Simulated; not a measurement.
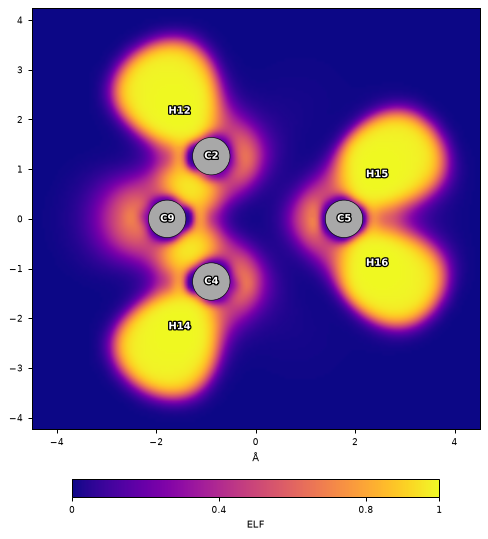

Figure. C10H16. Electron localisation function on the plane of atoms C9, C4 and H14. Grey discs cover the atomic cores.

Geometry: PBE-D4/def2-SVP.

Theory: RKS PBE0-D4/def2-TZVP.

The calculation's input:

```
crystal:
  periodic: [false, false, false]
  atoms:
    - {symbol: C, position_ang: [-0.892293, 0.889455, -0.893653]}
    - {symbol: C, position_ang: [0.893636, -0.891847, -0.889940]}
    - {symbol: C, position_ang: [-0.891304, -0.891763, 0.892365]}
    - {symbol: C, position_ang: [0.890003, 0.894172, 0.891277]}
    - {symbol: C, position_ang: [-1.779433, -0.002264, -0.001277]}
    - {symbol: C, position_ang: [0.002282, -1.779430, 0.002386]}
    - {symbol: C, position_ang: [0.001271, -0.002467, -1.779434]}
    - {symbol: C, position_ang: [-0.002316, 1.779457, -0.002351]}
    - {symbol: C, position_ang: [1.779449, 0.002421, 0.001231]}
    - {symbol: C, position_ang: [-0.001228, 0.002305, 1.779455]}
    - {symbol: H, position_ang: [-1.534239, 1.529392, -1.536634]}
    - {symbol: H, position_ang: [1.536592, -1.533511, -1.530192]}
    - {symbol: H, position_ang: [-1.532582, -1.533349, 1.534370]}
    - {symbol: H, position_ang: [1.530315, 1.537460, 1.532545]}
    - {symbol: H, position_ang: [-2.441113, -0.635118, -0.632055]}
    - {symbol: H, position_ang: [-2.443546, 0.628940, 0.628597]}
    - {symbol: H, position_ang: [-0.627592, -2.443926, -0.628414]}
    - {symbol: H, position_ang: [0.633783, -2.440737, 0.634910]}
    - {symbol: H, position_ang: [-0.628692, -0.635437, -2.441777]}
    - {symbol: H, position_ang: [0.632037, 0.628553, -2.442876]}
    - {symbol: H, position_ang: [0.628446, 2.442387, -0.633913]}
    - {symbol: H, position_ang: [-0.634876, 2.442309, 0.627486]}
    - {symbol: H, position_ang: [2.441761, 0.633707, -0.630450]}
    - {symbol: H, position_ang: [2.442924, -0.626913, 0.633642]}
    - {symbol: H, position_ang: [-0.633627, 0.633468, 2.441204]}
    - {symbol: H, position_ang: [0.630353, -0.627253, 2.443509]}
basis:
  gaussian: {orbitals: def2-TZVP, fitting: {mean_field: def2-universal-jkfit}, initial_orbitals: start.molden}
hamiltonian: {xc: pbe0, dispersion: d4}
scf: {omitted_lower_state_checks: [starts]}
output: {orbitals: {seedname: orbitals}}
```

Run with:

```sh
dft run in.yaml --threads 2 --pin off --events-out ev --progress --plain --max-ram 32768MiB --backend cuda --devices 0, --max-vram 18GiB
```

Question: Read the bonding off the picture.

Answer: Atoms in the plane: C and H. C–C (1.54 Å): the ELF peaks at about 0.95 between the atoms; localised, covalent bonding. C–H (1.11 Å): the ELF climbs to about 1 towards the hydrogen, as it does in any bond to H; an ordinary covalent bond to hydrogen.

Timing: a run of the PBE0-D4/def2-TZVP single point behind this (26 atoms in its input) took 4.6 s of wall time on one NVIDIA H100 GPU, with 2 threads of AMD EPYC 7R13. The host and GPU were shared, so the time is rough. The program was a development build.
